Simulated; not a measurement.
Nudged elastic band of BP2H3

BP2H3, computed with RKS PBE-D4/def2-SVP.

It belongs to a series of runs on one base structure; here: band between the two ends. Figures and captions count atoms from 1; the log counts them from 0 in places.

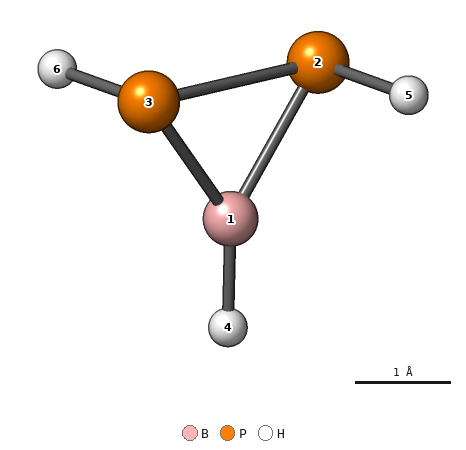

Figure 1. The structure as given in the input (ball-and-stick view, seen at a tilt; atoms are numbered from 1 in the order of the input).

Summary

| quantity | value |
| --- | --- |
| outcome | converged |
| highest image above the start | 0.554 eV |
| highest image above the end | 0.728 eV |
| hardware | 1 thread of Arm Neoverse V2, 128 GiB of memory available, shared host |
| wall time | 1.8 min |
| peak memory | 0.11 GiB |

Whether the highest image is a saddle point, and of what order, was not checked.

The input
```yaml
crystal:
  periodic: [false, false, false]
  atoms:
    - { symbol: B, position_ang: [-0.640792, -0.351807, -0.351203] }
    - { symbol: P, position_ang: [0.697656, 0.968418, -0.626553] }
    - { symbol: P, position_ang: [0.449968, -0.395231, 1.202978] }
    - { symbol: H, position_ang: [-1.613531, -0.852652, -0.858305] }
    - { symbol: H, position_ang: [1.558937, 0.018501, -1.291894] }
    - { symbol: H, position_ang: [-0.410239, 0.548772, 1.878876] }
basis:
  gaussian: { orbitals: def2-SVP }
hamiltonian:
  xc: pbe
  dispersion: d4
neb:
  order_check: false
  images: 7
  f_tol: 0.05
  max_iterations: 60
  final_atoms:
    - { symbol: B, position_ang: [-0.841563, -0.79166732, -0.25748144] }
    - { symbol: P, position_ang: [0.46948322, 0.52959145, 0.07228354] }
    - { symbol: P, position_ang: [0.34322263, -1.43780445, 0.94365197] }
    - { symbol: H, position_ang: [-1.8314204, -0.92458867, -0.9307981] }
    - { symbol: H, position_ang: [1.5731055, 0.87098924, -0.77073869] }
    - { symbol: H, position_ang: [0.32917105, 1.68948074, 0.89698173] }
  initial_path:
    images:
      - { positions_ang: [[-0.640792, -0.351807, -0.351203], [0.697656, 0.968418, -0.626553], [0.449968, -0.395231, 1.202978], [-1.613531, -0.852652, -0.858305], [1.558937, 0.018501, -1.291894], [-0.410239, 0.548772, 1.878876]] }
      - { positions_ang: [[-0.67532498, -0.40084116, -0.35569784], [0.66976546, 0.95219044, -0.51113464], [0.44713543, -0.46141622, 1.1874322], [-1.63132993, -0.8685845, -0.88497705], [1.543476, 0.06910432, -1.24166164], [-0.31172298, 0.64554813, 1.75993798]] }
      - { positions_ang: [[-0.70985797, -0.44987533, -0.36019269], [0.64187492, 0.93596288, -0.39571628], [0.44430286, -0.52760145, 1.1718864], [-1.64912886, -0.88451701, -0.9116491], [1.528015, 0.11970764, -1.19142928], [-0.21320696, 0.74232427, 1.64099995]] }
      - { positions_ang: [[-0.74439095, -0.49890949, -0.36468753], [0.61398438, 0.91973532, -0.28029792], [0.44147029, -0.59378667, 1.15634061], [-1.66692778, -0.90044951, -0.93832115], [1.512554, 0.17031096, -1.14119693], [-0.11469094, 0.8391004, 1.52206193]] }
      - { positions_ang: [[-0.77892393, -0.54794366, -0.36918238], [0.58609384, 0.90350776, -0.16487957], [0.43863772, -0.6599719, 1.14079481], [-1.68472671, -0.91638202, -0.9649932], [1.497093, 0.22091428, -1.09096457], [-0.01617492, 0.93587654, 1.4031239]] }
      - { positions_ang: [[-0.7945837, -0.60887457, -0.34125714], [0.55694119, 0.81002868, -0.10558879], [0.41478395, -0.85443004, 1.0915091], [-1.72140013, -0.91843368, -0.95644443], [1.51609612, 0.38343302, -1.0109081], [0.07016157, 1.12427759, 1.27658836]] }
      - { positions_ang: [[-0.81024347, -0.66980549, -0.31333191], [0.52778853, 0.7165496, -0.04629801], [0.39093017, -1.04888818, 1.04222339], [-1.75807355, -0.92048534, -0.94789565], [1.53509925, 0.54595176, -0.93085163], [0.15649806, 1.31267864, 1.15005282]] }
      - { positions_ang: [[-0.82590323, -0.7307364, -0.28540667], [0.49863588, 0.62307052, 0.01299276], [0.3670764, -1.24334631, 0.99293768], [-1.79474697, -0.922537, -0.93934687], [1.55410237, 0.7084705, -0.85079516], [0.24283456, 1.50107969, 1.02351727]] }
      - { positions_ang: [[-0.841563, -0.79166732, -0.25748144], [0.46948322, 0.52959145, 0.07228354], [0.34322263, -1.43780445, 0.94365197], [-1.8314204, -0.92458867, -0.9307981], [1.5731055, 0.87098924, -0.77073869], [0.32917105, 1.68948074, 0.89698173]] }
```

Launched with:
```bash
dft run input.yaml --threads 1 --pin off --max-ram 2048MiB --backend cpu --events-out ev --progress --plain --runs-dir out
```

Output
```
Engine: dft, aarch64-unknown-linux-gnu
Functional definition: PBE
  parameter kappa = 0.804
  parameter beta = 0.06672455060314922
  exchange = pbe_x(kappa = kappa, mu = beta*pi^2/3)
  correlation = pbe_c(beta = beta)
742 factors; their error is unknown
mean field evaluation 1: about -19283.2537 eV, gradient 2.4e1 eV
mean field evaluation 2: about -19279.4331 eV, gradient 3.9e1 eV
mean field evaluation 4: about -19285.4157 eV, gradient 1.7e0 eV
mean field evaluation 8: about -19285.4099 eV, gradient 4.4e-2 eV
mean field -19285.40991222 eV, -708.7257421537 hartree, gradient 1.3e-5 eV, S^2 0.000000; 0 other end points of the search recorded, 0 dependent functions left out
the calculation of the forces begins
reference -19285.40993977 eV, -708.7257431660 hartree; 19, 19 occupied and 46, 46 virtual orbitals, 742 factors
742 factors; their error is unknown
mean field evaluation 16: about -19281.0076 eV, gradient 3.6e1 eV
mean field -19285.58090050 eV, -708.7320258570 hartree, gradient 5.4e-5 eV, S^2 0.000000; 0 other end points of the search recorded, 0 dependent functions left out
[... from here on the field's lines of each further geometry are left out, up to the last ...]
NEB iter   1: max|band force component| = 5.003e0 eV/Å  barrier→ = 2.6666 eV  barrier← = 2.8407 eV  Δτ_max = 0.2000 Å  (243 SCF iters)
NEB iter   2: max|band force component| = 1.706e0 eV/Å  barrier→ = 1.4442 eV  barrier← = 1.6183 eV  Δτ_max = 0.2000 Å  (206 SCF iters)
NEB iter   3: max|band force component| = 9.529e-1 eV/Å  barrier→ = 0.8721 eV  barrier← = 1.0461 eV  Δτ_max = 0.1991 Å  (198 SCF iters)
NEB iter   4: max|band force component| = 1.009e0 eV/Å  barrier→ = 0.6189 eV  barrier← = 0.7929 eV  Δτ_max = 0.0991 Å  (203 SCF iters)
NEB iter   5: max|band force component| = 5.153e-1 eV/Å  barrier→ = 0.5597 eV  barrier← = 0.7337 eV  Δτ_max = 0.1018 Å  (193 SCF iters)
NEB iter   6: max|band force component| = 3.232e-1 eV/Å  barrier→ = 0.5211 eV  barrier← = 0.6951 eV  CI = image 4  Δτ_max = 0.0996 Å  (188 SCF iters)
NEB iter   7: max|band force component| = 3.877e-1 eV/Å  barrier→ = 0.5598 eV  barrier← = 0.7339 eV  CI = image 4  Δτ_max = 0.0889 Å  (181 SCF iters)
NEB iter   8: max|band force component| = 3.254e-1 eV/Å  barrier→ = 0.5608 eV  barrier← = 0.7348 eV  CI = image 4  Δτ_max = 0.0268 Å  (184 SCF iters)
NEB iter   9: max|band force component| = 1.009e-1 eV/Å  barrier→ = 0.5545 eV  barrier← = 0.7286 eV  CI = image 4  Δτ_max = 0.0106 Å  (173 SCF iters)
NEB iter  10: max|band force component| = 5.676e-2 eV/Å  barrier→ = 0.5540 eV  barrier← = 0.7281 eV  CI = image 4  Δτ_max = 0.0072 Å  (167 SCF iters)
the calculation of the forces begins
reference -19285.33571507 eV, -708.7230154587 hartree; 19, 19 occupied and 46, 46 virtual orbitals, 742 factors
742 factors; their error is unknown
mean field evaluation 672: about -19284.8557 eV, gradient 1.2e-4 eV
mean field -19284.85570205 eV, -708.7053753056 hartree, gradient 2.3e-5 eV, S^2 0.000000; 1 other end points of the search recorded, 0 dependent functions left out
the calculation of the forces begins
reference -19284.85572897 eV, -708.7053762950 hartree; 19, 19 occupied and 46, 46 virtual orbitals, 742 factors
NEB iter  11: max|band force component| = 1.816e-2 eV/Å  barrier→ = 0.5538 eV  barrier← = 0.7279 eV  CI = image 4  Δτ_max = 0.0000 Å  (345 SCF iters)
```

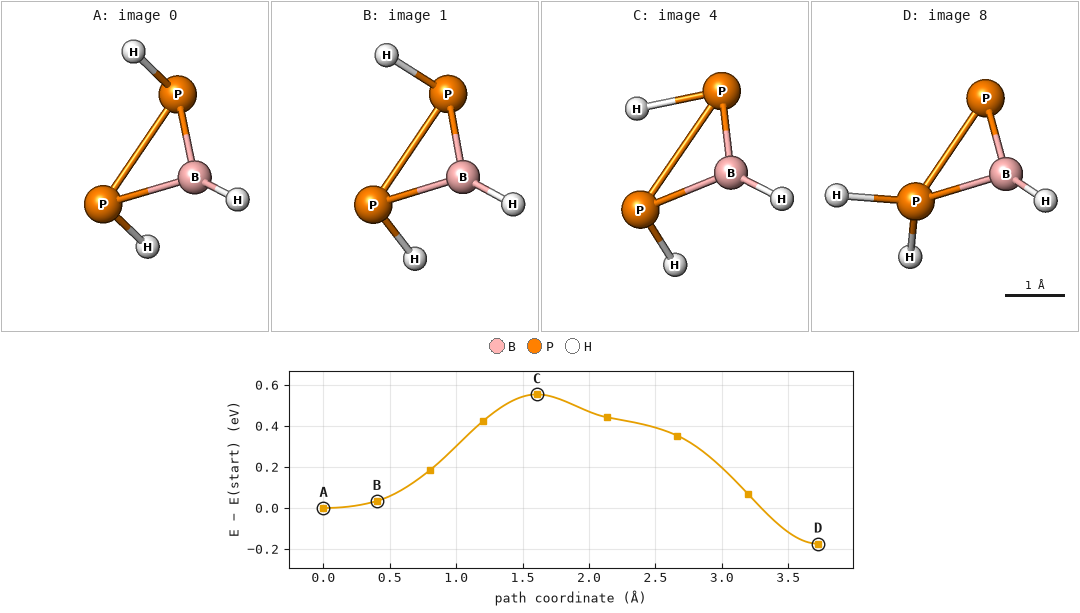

Figure 2. Images of the last band (counted from 0; ball-and-stick, seen at a tilt) above the energy along the path; the line is a cubic interpolation that uses the forces. The highest image is number 4, 0.554 eV above the start and 0.728 eV above the end (the climbing image); the end lies 0.174 eV below the start. The path is 3.72 Å long. The band converged in 11 iterations.

```
Total energy: -19284.99780009 eV, -708.7105973124 hartree
Atom 0 at    -0.812814    -0.426022    -0.273297 Å, force     0.010184     0.002327    -0.000018 eV/Å
Atom 1 at     0.411499     1.011873    -0.385776 Å, force     0.005020     0.000021     0.015024 eV/Å
Atom 2 at    -0.093985    -0.666457     1.372323 Å, force     0.002199     0.007873     0.002201 eV/Å
Atom 3 at    -1.468899    -1.094763    -1.026788 Å, force    -0.013348    -0.009123    -0.007093 eV/Å
Atom 4 at     1.476143     0.384781    -1.163067 Å, force    -0.000067     0.000814    -0.004938 eV/Å
Atom 5 at     0.530055     0.726588     1.430505 Å, force    -0.003989    -0.001912    -0.005177 eV/Å
Dipole moment:     0.122742     0.081919    -0.093356 e Å
this run last wrote the band of iteration 11 to [file]
```

The last band as extended XYZ (Å, eV, eV/Å)
```
6
Properties=species:S:1:pos:R:3:forces:R:3 image=0 energy=-19285.55161
B    -0.6408   -0.3518   -0.3512    0.0014   0.0041  -0.0009
P     0.6977    0.9684   -0.6266   -0.0010   0.0177   0.0028
P     0.4500   -0.3952    1.2030    0.0048  -0.0120   0.0045
H    -1.6135   -0.8527   -0.8583   -0.0053  -0.0073  -0.0019
H     1.5589    0.0185   -1.2919    0.0044  -0.0093  -0.0066
H    -0.4102    0.5488    1.8789   -0.0044   0.0067   0.0022
6
Properties=species:S:1:pos:R:3:forces:R:3 image=1 energy=-19285.51769
B    -0.6976   -0.3261   -0.3448    0.0332  -0.0054   0.0021
P     0.6943    0.9284   -0.5207    0.0234   0.0107  -0.0298
P     0.3016   -0.4770    1.2702    0.1114   0.0404  -0.0293
H    -1.5030   -0.9480   -0.9934   -0.0368   0.0417   0.0253
H     1.4749    0.0645   -1.3753   -0.0038  -0.0451  -0.0049
H    -0.2283    0.6943    1.9179   -0.1274  -0.0424   0.0366
6
Properties=species:S:1:pos:R:3:forces:R:3 image=2 energy=-19285.36659
B    -0.7613   -0.3182   -0.3372    0.0492   0.0438  -0.0252
P     0.6393    0.9109   -0.4662    0.1150  -0.0532  -0.0331
P     0.1015   -0.5568    1.3221    0.2532   0.0617  -0.0635
H    -1.4397   -1.0350   -1.0327   -0.0266   0.0557   0.0187
H     1.4667    0.1612   -1.3809   -0.0554  -0.1032  -0.1537
H     0.0356    0.7738    1.8489   -0.3354  -0.0048   0.2567
6
Properties=species:S:1:pos:R:3:forces:R:3 image=3 energy=-19285.12615
B    -0.7965   -0.3498   -0.3098    0.0289   0.0882  -0.0316
P     0.5369    0.9564   -0.4398    0.1286  -0.0541  -0.0472
P    -0.0457   -0.6139    1.3603    0.1447   0.0321  -0.0411
H    -1.4338   -1.0818   -1.0268    0.0306   0.0079   0.0233
H     1.4770    0.2644   -1.2980   -0.0580  -0.0843  -0.2396
H     0.3041    0.7608    1.6680   -0.2749   0.0101   0.3362
6
Properties=species:S:1:pos:R:3:forces:R:3 image=4 energy=-19284.99777
B    -0.8128   -0.4260   -0.2733    0.0102   0.0023   0.0000
P     0.4115    1.0119   -0.3858    0.0050   0.0000   0.0150
P    -0.0940   -0.6665    1.3723    0.0022   0.0079   0.0022
H    -1.4689   -1.0948   -1.0268   -0.0133  -0.0091  -0.0071
H     1.4761    0.3848   -1.1631   -0.0001   0.0008  -0.0049
H     0.5301    0.7266    1.4305   -0.0040  -0.0019  -0.0052
6
Properties=species:S:1:pos:R:3:forces:R:3 image=5 energy=-19285.10939
B    -0.8145   -0.6205   -0.2218    0.0081  -0.0274   0.0062
P     0.2502    1.0287   -0.2832   -0.0235  -0.0100   0.0312
P    -0.0523   -0.8405    1.3512   -0.0205  -0.0340   0.0026
H    -1.5213   -1.0674   -1.0847   -0.0297   0.0056  -0.0141
H     1.4581    0.5788   -0.9549    0.0144   0.0153   0.0666
H     0.7218    0.8570    1.1473    0.0512   0.0505  -0.0925
6
Properties=species:S:1:pos:R:3:forces:R:3 image=6 energy=-19285.19886
B    -0.8512   -0.7918   -0.1999   -0.0391  -0.0786   0.0174
P     0.2097    0.9212   -0.2067    0.0183  -0.0770   0.0216
P     0.1133   -1.0899    1.2127    0.0431  -0.1097  -0.0593
H    -1.6063   -1.0233   -1.1061   -0.0709   0.0500  -0.0135
H     1.4813    0.6987   -0.8526    0.0547  -0.0045   0.0677
H     0.6953    1.2211    1.1066   -0.0061   0.2198  -0.0340
6
Properties=species:S:1:pos:R:3:forces:R:3 image=7 energy=-19285.48143
B    -0.8861   -0.8432   -0.2239   -0.0810  -0.0359  -0.0319
P     0.3066    0.7041   -0.0648    0.1936  -0.3233   0.1638
P     0.2688   -1.2440    1.0469    0.1128  -0.1733  -0.1778
H    -1.7341   -1.0093   -1.0571   -0.1894   0.0504   0.0491
H     1.5250    0.8022   -0.8085    0.1372   0.0327   0.0887
H     0.5619    1.5263    1.0612   -0.1732   0.4494  -0.0918
6
Properties=species:S:1:pos:R:3:forces:R:3 image=8 energy=-19285.72568
B    -0.8416   -0.7917   -0.2575   -0.0063  -0.0046  -0.0020
P     0.4695    0.5296    0.0723    0.0010   0.0005  -0.0006
P     0.3432   -1.4378    0.9437    0.0001  -0.0026   0.0012
H    -1.8314   -0.9246   -0.9308    0.0010  -0.0001   0.0008
H     1.5731    0.8710   -0.7707    0.0037   0.0024  -0.0016
H     0.3292    1.6895    0.8970    0.0006   0.0044   0.0021
```
